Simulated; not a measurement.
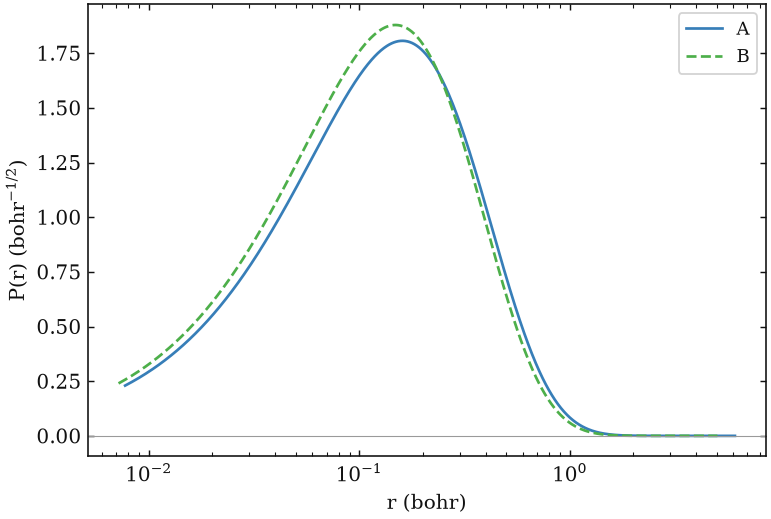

Two nuclei with the same 6 electrons, [He] 2s2 2p2 (high spin), were computed: N⁺; Z = 6.5 with 6 electrons. Method: non-relativistic Kohn-Sham, TPSS, spin-polarised, spherical densities, point nucleus; computed with the in-house radial solver.

The plot shows P(r) = r R(r) of the 1s up orbital in both runs.

Assign A and B.

A is Z = 6.5 with 6 electrons (⟨r⟩ = 0.248 bohr, eigenvalue −336.6 eV); B is N⁺ (⟨r⟩ = 0.230 bohr, eigenvalue −404.6 eV). The larger nuclear charge pulls the orbital in.

Two timed runs behind this took 0.18 s of wall time each, on one thread (processor not recorded).
